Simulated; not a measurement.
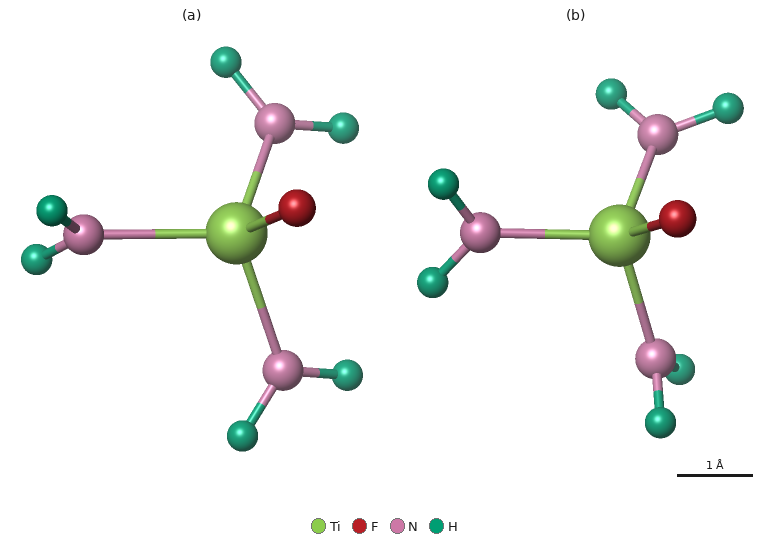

The structure of TiN₃H₆F before (left) and after (right) a relaxation, at one scale.

Style: ball-and-stick. Shown at a tilt.

The run prepares the start of a later molecular dynamics calculation, from a guessed geometry.

Computed with RHF/def2-SVP.

Input
```yaml
crystal:
  periodic: [false, false, false]
  atoms:
    - { symbol: Ti, position_ang: [0.0, 0.0, 0.0] }
    - { symbol: F, position_ang: [0.0, 0.0, 1.83] }
    - { symbol: "N", position_ang: [1.9426, 0.0, -0.686] }
    - { symbol: H, position_ang: [2.4408, -0.918, -0.8667] }
    - { symbol: H, position_ang: [2.4438, 0.918, -0.8582] }
    - { symbol: "N", position_ang: [-0.9703, 1.681, -0.686] }
    - { symbol: H, position_ang: [-1.9904, 1.6258, -0.9687] }
    - { symbol: H, position_ang: [-0.4498, 2.6017, -0.7565] }
    - { symbol: "N", position_ang: [-0.9703, -1.681, -0.686] }
    - { symbol: H, position_ang: [-1.5052, -2.2973, -0.0095] }
    - { symbol: H, position_ang: [-0.9349, -1.9302, -1.7156] }
basis:
  gaussian: { orbitals: def2-SVP }
hamiltonian:
  xc: hf
relax:
  f_tol: 0.02
  max_steps: 40
```

Run as
```bash
dft run input.yaml --threads 4 --pin off --max-ram 5120MiB --backend cpu --events-out ev --progress --plain --runs-dir out
```

Q: What changed between the two?

A: The atom that moves furthest after the best rigid fit is H5 (0.79 Å). Largest moves by element: H 0.79 Å, N 0.22 Å, F 0.16 Å, Ti 0.04 Å. Some distances before and after: Ti1–N3 2.060 → 1.867 Å, Ti1–F2 1.830 → 1.767 Å, N3–H5 1.060 → 1.003 Å, N3–H4 1.060 → 1.005 Å. Bond angles that change, for instance: H4–N3–H5 120.0° → 110.3°, Ti1–N6–H7 120.0° → 125.6°, Ti1–N3–H5 120.0° → 125.4°. Among other motions, groups turn about Ti1–N3 by about 45°, Ti1–N6 by about 40°, Ti1–N9 by about 35°. The energy falls by 197.9 kJ/mol in 10 accepted moves (11 points after the start). Largest force component: 2.5 eV/Å at the start, 0.0048 eV/Å at the end. The line search rejected the trial step at point 5 of the run, counted from 0. The run took 16 s on 4 threads of Arm Neoverse V2 (shared host), peak memory 0.28 GiB.

Limits of the set-up: Hartree-Fock leaves out electron correlation.
